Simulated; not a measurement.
# Quasiparticle gap of GaN (honeycomb monolayer)

Aim: the quasiparticle gap of GaN (honeycomb monolayer), starting from PBE.

Calculated with an electronic-structure code; PBE, then G0W0 on it, plane waves, PAW.

### Step 1. The structure

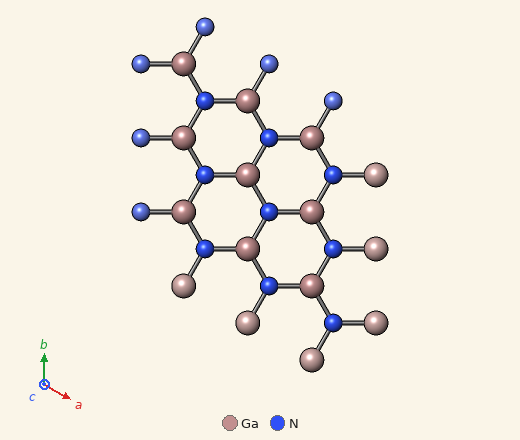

Start, viewed from above; gallium pink, nitrogen blue. 3×3×1 cells are drawn. Some periodic images of atoms are drawn too.

The cell holds 2 atoms: 1 Ga and 1 N. Cell: a = 3.207 Å, b = 3.207 Å, c = 23.200 Å, α = 90.0°, β = 90.0°, γ = 120.0°. Vacuum lies along c.

The structure was relaxed with PBE-D3(BJ). The runs that relaxed it are not among those shown. The Coulomb interaction is cut off across the vacuum.

### Step 2. Bands along the symmetry lines

Levels along a band path and on the mesh show where this functional puts the band edges.

This step: DFT, PBE, plane waves, PAW; PAW set soft_1.

Input file input.yaml:

```yaml
crystal:
  lattice:
    - [3.2065922944, 0.0, 0.0]
    - [-1.6032961472, 2.7769903865, 0.0]
    - [0.0, 0.0, 23.2]
  atoms:
    - { symbol: Ga, position: [0.3333333333, 0.6666666667, 0.5] }
    - { symbol: "N", position: [0.6666666667, 0.3333333333, 0.5] }
  periodic: [true, true, false]
kpoints:
  mp_grid: { grid: [9, 9, 1] }
  band_path:
    path:
      - [0, 0, 0]
      - [0.5, 0, 0]
      - [0.3333333333333, 0.3333333333333, 0]
      - [0, 0, 0]
    npoints: 10
hamiltonian:
  xc: pbe
  pseudopotentials: { kind: paw, paw: { folder: soft_1 } }
scf:
  occupations: { method: fermi_dirac, width: 0.02 }
  n_extra_bands: 4
output:
  eigenvalues: true
  write_density: true
  write_potential: true
  elf: true
  volumetric_format: npy
```

Command:

```bash
$ dft run input.yaml --threads 4 --pin off --max-ram 17510MiB --backend cpu --events-out ev --progress --plain --runs-dir out
```

Numbers of over 12 decimals in the logs are rounded to 6 here.

The program printed:

```text
scf.n_extra_bands = 4 over 9 filled bands (N_el = 18.0): the run solves 13 bands
Engine: dft, aarch64-unknown-linux-gnu
Pseudopotentials: kind: paw
Pseudopotential: Ga, paw, valence charge 13, recommended cutoff 420 eV (normal), soft_1/Ga.paw
Pseudopotential: N, paw, valence charge 5, recommended cutoff 420 eV (normal), soft_1/N.paw
Functional definition: PBE
  parameter kappa = 0.804
  parameter beta = 0.066725
  exchange = pbe_x(kappa = kappa, mu = beta*pi^2/3)
  correlation = pbe_c(beta = beta)
Crystal: 2 atoms, lattice volume = 206.588 Å³
Basis set: ecut = 420 eV, 4085 PW (Γ)
Bands: 13, of which v1, the nominal top of the filled ones, is band 9 counted from 1 (8 counted from 0)
Symmetry: 12 space group operations
Space group: P-6m2 (ITA 187), of the structure as read, at distance tolerance 5.9e-5 Å
k-points: 12 of 81 (time reversal used)
Non-local potential: Ga, projectors of the file, l = 0: 2, l = 1: 2, l = 2: 3, l = 3: 1
Non-local potential: N, projectors of the file, l = 0: 2, l = 1: 2, l = 2: 1
PAW form: soft (Blöchl's): semilocal exchange-correlation on the pseudo side does not see the compensation charge
PAW one-centre angular grid: Ga, 590 points (default); XC on 64 Gauss nodes
PAW one-centre angular grid: N, 110 points (default); XC on 64 Gauss nodes
Initial density: superposition of atomic densities (neutral atoms: chi_scale 0, normalization atom)
Initial wavefunctions: pseudopotential atomic-orbital guess
Functional: x = pbe(κ = 0.804, μ = 0.219515), c = pbe(β = 0.066725)
SCF iter   1: F=—  HF=-4170.036303 eV  |F-HF|=—  |Δ(HF+E_count)|=         —  Δρ=6.18e-2  dr2=1.02e1  ethr=3.10e-3  ⟨swp⟩=8.2  Hψ=1278  notcnv=0
preconditioner: auto → none  [insulator: Δε(μ)=4.347 eV  Ē_g=16.962 eV  σ=0.020 eV  W_gap=1.00  n_scr=12 (ndim 8)  ℏωp=11.0 eV  f_vac=0.785  D(μ)=0.00/eV (n_scr^D=0)  ε∞_Penn≈1.4]
SCF iter   2: F=—  HF=-4168.235760 eV  |F-HF|=—  |Δ(HF+E_count)|=    1.80e0  Δρ=4.73e-2  dr2=4.02e0  ethr=3.10e-3  ⟨swp⟩=4.2  Hψ=526  notcnv=0
SCF iter   3: F=—  HF=-4167.226134 eV  |F-HF|=—  |Δ(HF+E_count)|=    1.01e0  Δρ=9.69e-3  dr2=1.15e-1  ethr=3.10e-3  ⟨swp⟩=3.0  Hψ=454  notcnv=0
SCF iter   4: F=—  HF=-4167.228039 eV  |F-HF|=—  |Δ(HF+E_count)|=   1.90e-3  Δρ=3.92e-3  dr2=2.84e-2  ethr=6.42e-4  ⟨swp⟩=4.3  Hψ=416  notcnv=0
SCF iter   5: F=—  HF=-4167.213116 eV  |F-HF|=—  |Δ(HF+E_count)|=   1.49e-2  Δρ=1.33e-3  dr2=5.20e-3  ethr=1.58e-4  ⟨swp⟩=3.1  Hψ=366  notcnv=0
SCF iter   6: F=—  HF=-4167.211722 eV  |F-HF|=—  |Δ(HF+E_count)|=   1.39e-3  Δρ=6.66e-4  dr2=1.08e-3  ethr=2.89e-5  ⟨swp⟩=3.2  Hψ=275  notcnv=0
SCF iter   7: F=—  HF=-4167.211432 eV  |F-HF|=—  |Δ(HF+E_count)|=   2.90e-4  Δρ=1.37e-4  dr2=3.89e-5  ethr=5.99e-6  ⟨swp⟩=3.5  Hψ=349  notcnv=0
SCF iter   8: F=—  HF=-4167.211408 eV  |F-HF|=—  |Δ(HF+E_count)|=   2.37e-5  Δρ=1.73e-5  dr2=3.76e-7  ethr=2.16e-7  ⟨swp⟩=3.4  Hψ=309  notcnv=0
SCF iter   9: F=-4167.211408 eV  HF=-4167.211408 eV  |F-HF|=3.83e-8  |Δ(HF+E_count)|=   1.65e-7  Δρ=4.77e-6  dr2=4.25e-8  ethr=5.56e-10  ⟨swp⟩=6.2  Hψ=875  notcnv=0
SCF 1 converged in 9 iterations: F = -4167.211408 eV  dr2 = 4.25e-8
  greatest PAW one-centre occupation: 0.996 electrons in one spin orbital (limit 2), on the Ga atom at site 0 (counted from 0), in its partial waves of l = 2
NSCF: frozen V_eff on 31 k-points
WARN: The output density's exchange-correlation potential varies sharply where the density is thin. Do not read a vacuum level from v_tot or v_xc, or from such a field of the output density. On a cell that repeats whose density bears no net charge and no dipole along the vacuum's axis use v_es (v_loc + v_h of the components); under efield.dipole_correction with no amplitude use v_es + v_field, which holds any externa [...]
SCF converged after 9 iterations
Free energy (F): -4167.211408 eV
Harris-Foulkes:  -4167.211408 eV  (|F-HF|=3.83e-8)
Internal energy: -4167.211408 eV  (E = F + TS)
E sigma→0 (E₀):  -4167.211408 eV
Fermi energy:    -4.192021 eV
--- Per-component energies (eV) ---
  E_band       = -269.224737
  E_kinetic    = 238.440763
  E_local      = -18844.427920  (includes V_loc(G=0)·N_el)
  E_nonlocal   = -55.978653
  E_hartree    = 9477.062785
  E_xc         = -121.274068
  E_vxc        = -129.315206  (∫ρ·V_xc dr)
  E_paw        = -2122.313554  (= ΣΔE_a)
  E_vpaw       = -432.066878  (= ΣTr[D̂ρ^β])
  E_aug_tail   = 0.000673  (compensation charges beyond the density's cutoff)
  E_ewald      = 7261.278566
  E_smearing   = -0.000000  (= −TS)
  E_closure    = 0.000000  (closes the sum)
  Σ components = -4167.211408   (vs F -4167.211408, Δ=0.00e0)
--- Band table (eV; the first three rows and the last of 12) ---
  k-point 0: bands = [... 5 lower, -17.7452, -7.8756, -5.5781, -5.5781, -3.1057, -0.5216 (-0.5253°), -0.1329, 0.6282]
  k-point 1: bands = [... 5 lower, -17.6784, -7.6812, -6.5837, -5.8239, -2.3939, -0.3555 (-0.3580°), 0.1728, 0.8225]
  k-point 2: bands = [... 5 lower, -17.4604, -8.3486, -7.1358, -6.3935, -1.3502, 0.0024 (0.0020°), 0.9465, 1.3664]
  k-point 11: bands = [... 5 lower, -16.2070, -10.8450, -9.5479, -5.2922, -0.2078, 2.1295, 3.5938, 4.0741]
  ° read free of the cell's end (the report's vacuum.weakly_bound_levels)
```

Elapsed: 2.2 s, on 4 threads of Arm Neoverse V1, shared host; peak memory 0.41 GiB; 8 s of CPU time.

The column dr2 measures how far the density is from self-consistency, as an energy; F and HF (Harris–Foulkes) agree once it is small.

Numbers from this step:

```
filled bands                    : 9
gap                             : 2.186 eV
valence top at                  : K
conduction bottom at            : Γ
least direct gap                : 2.472 eV
cell height                     : 23.2 Å
thickness between outer atoms   : 0 Å
ionisation potential (top face) : 5.292 eV
electron affinity (top face)    : 3.106 eV
```

Over mesh and path the gap is 2.186 eV, from k = (0.333, 0.333, 0.000) to k = Γ. The least direct gap found is 2.472 eV, at k = Γ. The program's warnings for this run: xc potential rough in thin density.

The electronic bands at the labelled points (eV, zero at the top of the highest nominally filled band):

| point | band 6 | band 7 | band 8 | band 9 | band 10 | band 11 | band 12 | band 13 |
| --- | --- | --- | --- | --- | --- | --- | --- | --- |
| Γ | -12.45 | -2.58 | -0.29 | -0.29 | 2.19 | 4.77 | 5.16 | 5.92 |
| M | -11.28 | -6.08 | -2.08 | -0.34 | 4.78 | 5.27 | 8.27 | 9.25 |
| K | -10.91 | -5.55 | -4.26 | 0.00 | 5.08 | 7.42 | 8.89 | 9.37 |
| Γ | -12.45 | -2.58 | -0.29 | -0.29 | 2.19 | 4.77 | 5.16 | 5.92 |

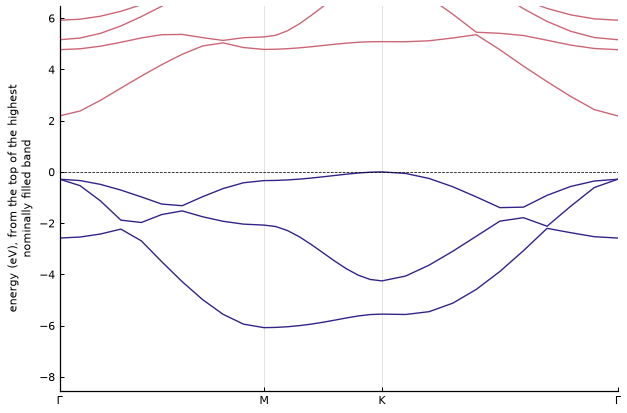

Electronic bands along the path; lines of filled and empty bands in two colours.

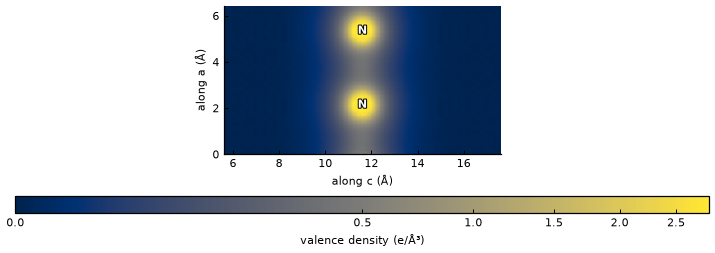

Valence density in the ca plane at fractional y = 0.333, with atoms of N within 0.2 Å of it. It is the smooth field of the valence electrons, not physical close to the nuclei. The colour scale is stretched toward low values. The far vacuum is left out of the map.

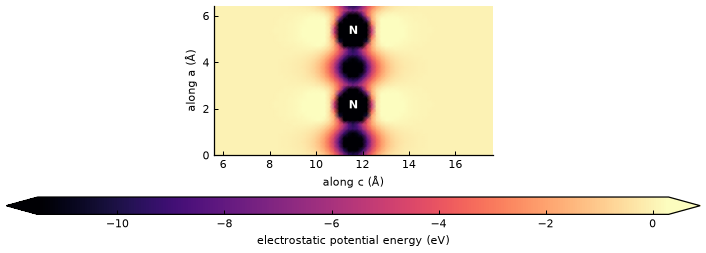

Electrostatic potential energy in the ca plane at fractional y = 0.333, with atoms of N within 0.2 Å of it. With pseudopotentials it is smooth inside the atoms' cores, unlike the true potential. The far vacuum is left out of the map.

### Step 3. The quasiparticle correction

G0W0 replaces the xc potential by a self-energy built once from the orbitals of the start. Levels are corrected in the window of bands that the input names, at points of the mesh.

This step: G0W0 on PBE, plane waves, PAW; PAW set soft_1.

input.yaml, the sections that differ from step 2:

```yaml
kpoints:
  mp_grid: { grid: [6, 6, 1] }
scf:
  occupations: { method: fixed }
  convergence: { dr2_threshold: 1.0e-10 }
gw:
  n_empty_bands: 304
  ecut_chi: 75.0
  qp_bands: [v2, c2]
  qp_kpoints: band_edges
  screening: { model: contour_deformation }
# crystal, hamiltonian: as in step 2
# output: removed
```

The program printed:

```text
[...]
Crystal: 2 atoms, lattice volume = 206.588 Å³
Basis set: ecut = 420 eV, 4085 PW (Γ)
Bands: 13, of which v1, the nominal top of the filled ones, is band 9 counted from 1 (8 counted from 0)
Symmetry: 12 space group operations
[...]
k-points: 7 of 36 (time reversal used)
[...]
SCF iter   1: F=—  HF=-4170.036656 eV  |F-HF|=—  |Δ(HF+E_count)|=         —  Δρ=6.18e-2  dr2=1.02e1  ethr=3.10e-3  ⟨swp⟩=6.1  Hψ=542  notcnv=0  defer=14
[...]
SCF iter  11: F=-4167.207584 eV  HF=-4167.207584 eV  |F-HF|=5.82e-11  |Δ(HF+E_count)|=  7.46e-10  Δρ=2.11e-7  dr2=7.91e-11  ethr=1.00e-12  ⟨swp⟩=9.0  Hψ=626  notcnv=0
SCF 1 converged in 11 iterations: F = -4167.207584 eV  dr2 = 7.91e-11
[...]
NSCF: frozen V_eff on 7 k-points
G₀W₀ screening: q 1/7
[... further progress lines ...]
SCF converged after 11 iterations
Free energy (F): -4167.207584 eV
[...]
Internal energy: -4167.207584 eV  (E = F + TS)
E sigma→0 (E₀):  -4167.207584 eV
Fermi energy:    -5.287048 eV
[...]
--- Band table (eV; the first three rows and the last of 7) ---
  k-point 0: bands = [... 5 lower, -17.7423, -7.8718, -5.5716, -5.5716, -3.1024, -0.5201 (-0.5238°), -0.1319, 0.6289]
  k-point 1: bands = [... 5 lower, -17.5875, -7.4429, -7.4367, -6.0818, -1.8606, -0.1747 (-0.1761°), 0.5206, 1.0561]
  k-point 2: bands = [... 5 lower, -17.0615, -10.0521, -6.9670, -6.3722, -0.4696, 0.0059, 1.8253, 2.2726]
  k-point 6: bands = [... 5 lower, -16.2023, -10.8404, -9.5425, -5.2870, -0.2061, 2.1340, 3.5956, 4.0779]
  ° read free of the cell's end (the report's vacuum.weakly_bound_levels)
--- G₀W₀: contour deformation, 6 samples at zero and on the imaginary axis and 3 off it, 36 q-points, 304 empty bands' worth ---
  eigenvalues of the whole cell's RPA ε∞ on this k-mesh (on a slab, of 1 + 4πα/V) = 1.1016, 1.8286, 1.8286; static W/v taken at q = 0 is 0.708190
  gw.qp_kpoints: band_edges: 7 of 7 stored k-points solved, in 1 pass; an edge of the gap read off the rows below is read off those points alone
  `?` marks the rows in doubt; gw_qp.tsv's column doubts and the gw_qp event give each row's grounds
    ik  band        ε_KS         Σx   Σc(E_QP)       V_xc       Z   E_QP_lin       E_QP  E_QP is
     0     8     -5.5716   -24.4921     2.9149   -20.6688  0.7514    -6.5040    -6.4800  root
     0     9     -5.5716   -24.4921     2.9149   -20.6688  0.7514    -6.5040    -6.4800  root
     0    10     -3.1024    -8.5962    -2.8201   -12.4582  0.8026    -2.0310    -2.0605  root
     0    11     -0.5201    -2.1763    -1.3899    -4.0969  0.8658     0.0135     0.0107  root
     1     8     -7.4367   -23.2496     3.1092   -19.1080  0.7366    -8.5078    -8.4691  root
     1     9     -6.0818   -23.7879     3.0059   -19.8435  0.7476    -7.0471    -7.0201  root
     1    10     -1.8606    -7.9888    -2.6817   -11.6827  0.8000    -0.8191    -0.8483  root
     1    11     -0.1747    -3.1231    -1.7396    -5.5505  0.8459     0.5203     0.5130  root
     2     8     -6.9670   -22.6319     3.1906   -18.4752  0.7395    -7.9639    -7.9331  root
     2     9     -6.3722   -19.1472     3.1328   -14.9297  0.7282    -7.5017    -7.4569  root
     2    10     -0.4696    -7.7432    -3.2534   -12.1067  0.7905     0.6810     0.6405  root
     2    11      0.0059    -5.8368    -2.9448    -9.7644  0.7904     1.0187     0.9887  root
     3     8     -7.3636   -22.0912     3.2719   -17.8521  0.7357    -8.3625    -8.3308  root
     3     9     -5.6278   -20.4818     3.1016   -16.4098  0.7316    -6.6300    -6.5982  root
     3    10     -0.5097    -5.2783    -3.2211    -9.3604  0.7970     0.3731     0.3513  root
     3    11     -0.0202    -9.1555    -3.6748   -14.0518  0.7841     1.2528     1.2014  root
     4     8     -7.2092   -22.3244     3.1769   -18.1450  0.7376    -8.2470    -8.2117  root
     4     9     -6.6835   -18.7452     3.1855   -14.4402  0.7252    -7.8539    -7.8031  root
     4    10     -0.5209    -6.7730    -2.8902   -10.6783  0.7961     0.5270     0.4942  root
     4    11      0.1198    -5.3251    -2.6542    -8.9371  0.7988     1.1048     1.0775  root
     5     8     -8.2949   -21.2707     3.4154   -16.8234  0.7241    -9.3700    -9.3268  root
     5     9     -5.6766   -20.2896     3.0756   -16.2312  0.7320    -6.6923    -6.6594  root
     5    10     -0.2267    -5.6156    -3.2739    -9.8199  0.7900     0.7302     0.7036  root
     5    11      0.9468    -8.4489    -3.6956   -13.3892  0.7667     2.2503     2.1916  root
     6     8     -9.5425   -20.1224     3.7811   -15.2756  0.6996   -10.6652   -10.6081  root
     6     9     -5.2870   -21.1011     3.0788   -17.1124  0.7326    -6.2234    -6.1969  root
     6    10     -0.2061    -5.2417    -3.5084    -9.6645  0.7889     0.7340     0.7084  root
     6    11      2.1340    -9.4711    -4.4043   -15.2785  0.7386     3.6675     3.5371  root ?
```

It took 73 s on 4 threads; peak memory 2 GiB; 4.8 min of CPU time.

This step gave:

```
bands summed                                    : 313
plane waves in the screening matrix             : 297
q-points in the mesh                            : 36
G0W0 gap over the corrected points              : 4.136 eV
k of the valence top                            : 0.3333, 0.3333, 0
k of the conduction bottom                      : 0, 0, 0
starting gap on the mesh                        : 2.185 eV
Z at the valence top                            : 0.7326
Z at the conduction bottom                      : 0.8026
least direct G0W0 gap over the corrected points : 4.419 eV
```

Over all 7 irreducible mesh points the G0W0 gap is 4.136 eV, from k = (0.333, 0.333, 0.000) to k = Γ. The PBE gap of this run on the mesh is 2.185 eV. The two states that bound the G0W0 gap lie that far apart at the start, so the correction of the gap is 4.136 − 2.185 = +1.951 eV. The start of this run differs from the step before in mesh (9×9×1 and 6×6×1). The program marks 1 of the 28 corrected levels as in doubt (energies apart), neither edge state among them.

Labels follow the order of the start: v1 is the top filled band, c1 the lowest empty one; levels that stay degenerate share a row, the window can cut a multiplet, doubted levels are not marked in this list, bands outside the window were not corrected, and the list may be a part of the corrected levels. Levels before and after the correction, in eV, zero at the valence-band top of each column:

|  | conduction bottom | valence top |
| --- | --- | --- |
| Kohn-Sham | 2.18 | 0.00 |
| G0W0 | 4.14 | 0.00 |

|  | level | occupation | energy (eV) |
| --- | --- | --- | --- |
| Kohn-Sham | Γ v2-v1 | 2 | -0.285 |
| Kohn-Sham | Γ c1 | 0 | 2.185 |
| Kohn-Sham | Γ c2 | 0 | 4.767 |
| Kohn-Sham | (0.333 0.333 0) v2 | 2 | -4.255 |
| Kohn-Sham | (0.333 0.333 0) v1 | 2 | 0.000 |
| Kohn-Sham | (0.333 0.333 0) c1 | 0 | 5.081 |
| Kohn-Sham | (0.333 0.333 0) c2 | 0 | 7.421 |
| G0W0 | Γ v2-v1 | 2 | -0.283 |
| G0W0 | Γ c1 | 0 | 4.136 |
| G0W0 | Γ c2 | 0 | 6.208 |
| G0W0 | (0.333 0.333 0) v2 | 2 | -4.411 |
| G0W0 | (0.333 0.333 0) v1 | 2 | 0.000 |
| G0W0 | (0.333 0.333 0) c1 | 0 | 6.905 |
| G0W0 | (0.333 0.333 0) c2 | 0 | 9.734 |

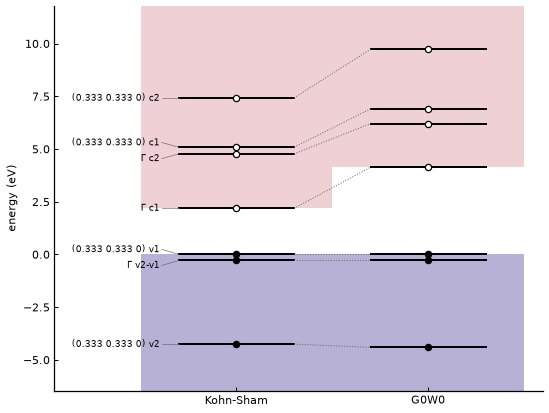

Levels before and after the correction. Shaded: valence and conduction bands. Filled marks are occupied levels, open marks empty ones.

The parts of the quasiparticle energy for the two states that bound the G0W0 gap, in eV on the run's own scale (QP = start + Σx + Σc − Vxc, with Σc at the quasiparticle energy):

| edge | k | band | start | Σx | Σc | Vxc | Z | QP |
| --- | --- | --- | --- | --- | --- | --- | --- | --- |
| valence top | (0.333, 0.333, 0.000) | 9 | −5.287 | −21.101 | 3.079 | −17.112 | 0.733 | −6.197 |
| conduction bottom | Γ | 10 | −3.102 | −8.596 | −2.820 | −12.458 | 0.803 | −2.061 |

[end of part 1 of 2]

[Paths, hosts, dates, memory and timing lines, banners, echoed tables and standing remarks are left out of the program output.]

[Logs are printed without paths, hosts, clocks, repeated set-up lines and the standing remarks that a program may print on its own settings, such as how far it seeks lower states.]

[Runs of the session that timed out or met a known fault of the program may be left out.]

[Cells called generated may have been cut or substituted from an entry of the Crystallography Open Database or the Materials Project.]

[Hosts, paths, dates, database ids (printed as entryN), source tags and the programs' standing remarks are cut or masked in the printed files.]
